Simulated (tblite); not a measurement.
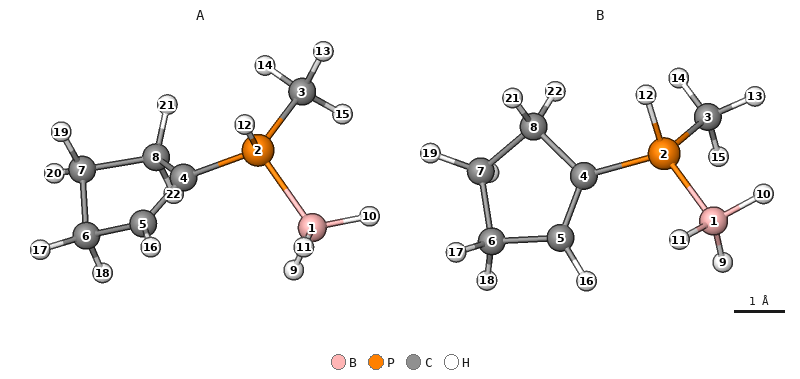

Two geometries of C6H14BP, drawn at one scale. One is the start of a relaxation, the other its converged end. A ball-and-stick model, seen at a tilt.

The calculation used GFN2-xTB geometry optimisation, gas phase in tblite 0.8.0. 

### Which geometry has the lower energy?

Structure B is the relaxed one. The atom that moves furthest after the best rigid fit is H22 (2.25 Å). Largest moves by element: H 2.25 Å, C 1.12 Å, B 0.60 Å, P 0.19 Å. Near-neighbour distances that change, for instance: P2–C3 1.799 → 1.837 Å, C3–H13 1.118 → 1.089 Å, C3–H15 1.113 → 1.090 Å, C6–C7 1.518 → 1.539 Å. Bond angles that change, for instance: C3–P2–H12 111.8° → 98.7°, B1–P2–H12 107.8° → 120.2°, B1–P2–C4 106.3° → 118.1°. Among other motions, torsion angles change about P2–C4 by about 70°, C7–C8 by about 70°, C6–C7 by about 65°. The energy falls by 90.0 kJ/mol in 223 geometry steps.

Run time: the GFN2-xTB geometry optimisation behind this (22 atoms in its input) took 1.5 s of wall time on one thread of Arm Neoverse V2, with a peak memory of 0.18 GiB. The host was shared with other jobs.
